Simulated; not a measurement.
How methods differ on InH3 (SMILES [InH3])

InH3 has 4 atoms, charge 0, and is taken as a singlet. As SMILES, `[InH3]`. The shape was relaxed beforehand at B3LYP/def2-SVP.

Each level gives the adiabatic ionisation energy (to the doublet cation, shapes relaxed at B3LYP/def2-SVP, no zero-point term) (eV). The values are calculated.

| level | kind | program | value (eV) | less CCSD(T)/def2-TZVPP | CPU time (all runs) |
| --- | --- | --- | --- | --- | --- |
| HF/def2-TZVPP (core potential) | Hartree–Fock | unnamed code | 8.60 | -1.06 | 0.79 s |
| SVWN5/def2-TZVPP (core potential) | LDA | unnamed code | 9.73 | +0.07 | 1.2 s |
| PBE/def2-TZVPP (core potential) | GGA | unnamed code | 9.45 | -0.21 | 2.2 s |
| r2SCAN/def2-TZVPP (core potential) | meta-GGA | unnamed code | 9.54 | -0.12 | 4.5 s |
| PBE0-D4/def2-TZVPP (core potential) | global hybrid | unnamed code | 9.54 | -0.12 | 2.4 s |
| CAM-B3LYP/def2-TZVPP (core potential) | range-separated hybrid | unnamed code | 9.74 | +0.08 | 3.1 s |
| RPA@PBE/def2-TZVPP (core potential) | RPA | unnamed code | 9.91 | +0.25 | 4.3 s |
| CCSD(T)/def2-TZVPP (core potential) | coupled cluster or CI | unnamed code | 9.66 | 0.00 | 8.4 s |

CCSD(T)/def2-TZVPP (core potential) is the highest level here, not the true value. Spin-orbit coupling, which can split open shells on such heavy atoms by tenths of an eV, is left out. The values span 8.60 to 9.91 eV. In the correlated wave-function rows the outer d shell of In is correlated, in sets not made for it. CPU times are rough (shared hosts): they show what a rung costs within a factor of a few.

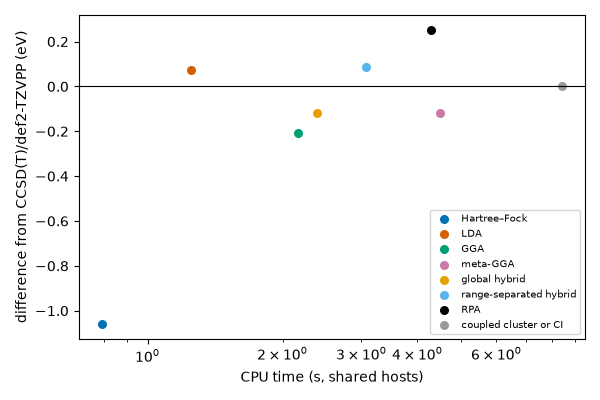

Difference from CCSD(T)/def2-TZVPP against processor time, one point a level.

Hardware used for the timed run behind this: one thread of Arm Neoverse V2. The machine was shared with other jobs. The program was a development build.
